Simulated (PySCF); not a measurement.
# CH$_{5}$BCl$_{2}$OSi: what the fields show

Input

```
{"job": {"kind": "uv", "xc": "PBE0", "basis": "def2-SVPD", "nstates": 6, "ntriplets": 2}, "charge": 0, "multiplicity": 1}
C      1.938348     0.372660    -0.369918
O      0.544746     0.289245    -0.431014
Si    -0.484166    -0.372397     0.633733
B     -2.261799    -0.054712    -0.177192
Cl    -3.665028    -0.621666     0.646179
Cl    -2.519339     0.764324    -1.658273
H      2.376846    -0.599962    -0.140897
H      2.299521     0.716080    -1.339517
H      2.241949     1.081990     0.402220
H     -0.316228     0.218444     1.974277
H     -0.149427    -1.791335     0.853604
```

Command:

```sh
OMP_NUM_THREADS=1 python probes_run.py task.json out
```

Geometry: GFN2-xTB.

Computed with PBE0/def2-SVPD, SCF density, gas phase (PySCF).

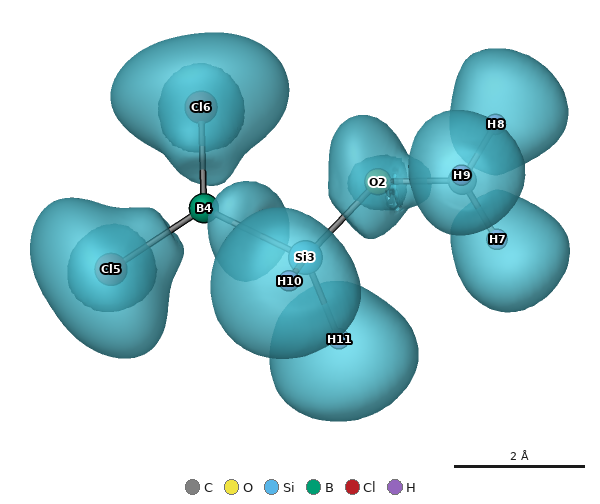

Figure 1. Isosurface of the ELF at 0.75 (cyan), seen at a tilt. Only the valence region is drawn (cores and ρ < 0.01 e/Å³ removed).

### What do the ELF domains correspond to?

At this value the surface marks out one region between bonded B–Si atoms (shared pairs), five regions around hydrogen nuclei, two regions on Cl in which the atom's valence shell and bonds are merged and one region on O in which the atom's valence shell and bonds are merged. Along the contacts the grid gives the following. C–O (1.40 Å): the ELF peaks at about 0.90 between the atoms; a polar covalent bond. Si–O (1.62 Å): the ELF peaks at about 0.85 between the atoms (a polar covalent bond).

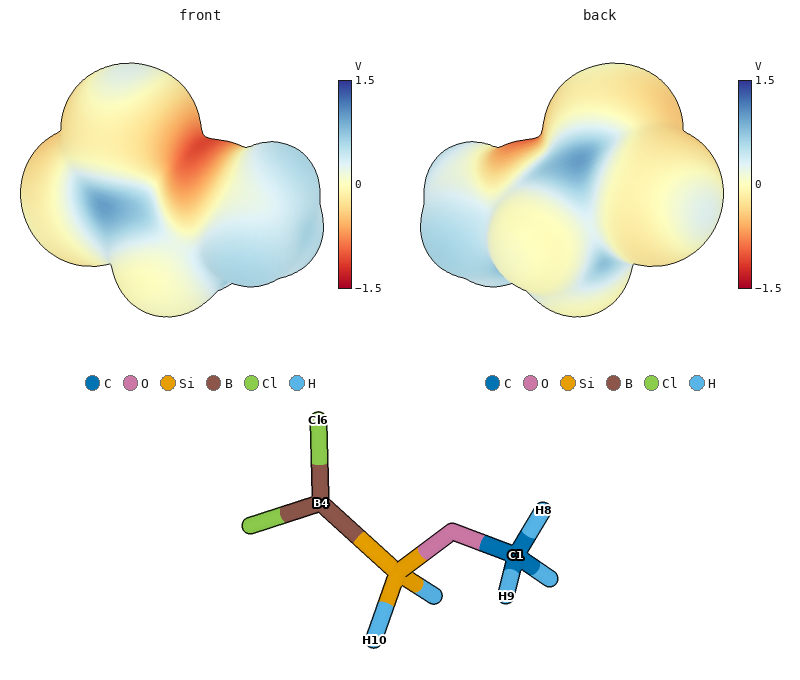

Figure 2. The electrostatic potential painted on the density surface at 0.001 e/bohr³, seen from the front and from behind; red is negative and blue positive. The bare structure is drawn below in the same view.

### Which sites attract a positive test charge, and which a negative one?

A positive charge is drawn to the negative regions and a negative charge to the positive ones. The most negative region (about −1.0 V) lies over O2 and Cl6, the most positive (about +0.9 V) over B4. Cl5 shows a σ-hole: about +0.3 V at the tip opposite its bond, against about −0.2 V on its flanks. Cl6 shows a σ-hole: about +0.2 V at the tip opposite its bond, against about −0.3 V on its flanks.

### How polar is the molecule by this calculation?

Its dipole moment is 1.47 D.

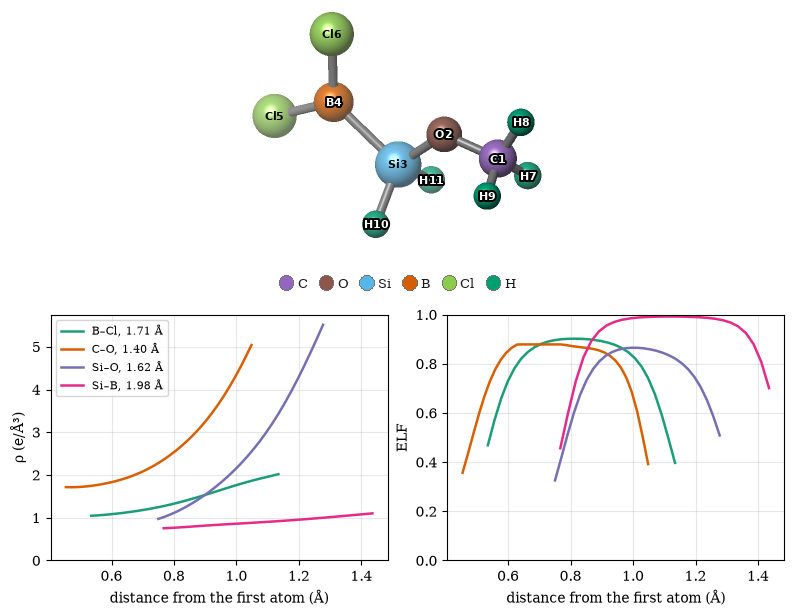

Figure 3. Total electron density and electron localisation function along straight lines between neighbouring atoms. The curves leave out the atomic cores. The structure is drawn too.

### What kind of bonding do the profiles show?

B–Cl (1.71 Å): ρ at the midpoint is about 1.4 e/Å³; the ELF peaks at about 0.90 between the atoms (a polar covalent bond).
C–O (1.40 Å): ρ is about 2.1 e/Å³ halfway, with its minimum of 1.7 e/Å³ about 0.5 Å from C; the ELF peaks at about 0.90 between the atoms: a shared but strongly polarised pair.
Si–O (1.62 Å): ρ at the midpoint is about 1.2 e/Å³; the ELF peaks at about 0.85 between the atoms, as expected for a short, strongly polar bond.
Si–B (1.98 Å): the density is about 0.86 e/Å³ at the midpoint; the ELF peaks at about 1 between the atoms (a shared electron pair).

Timing: the TDDFT PBE0/def2-SVPD run behind this (11 atoms in its input) took 18 s (wall time) on one thread of Arm Neoverse V2, with a peak memory of 0.73 GiB. The host was shared with other jobs.
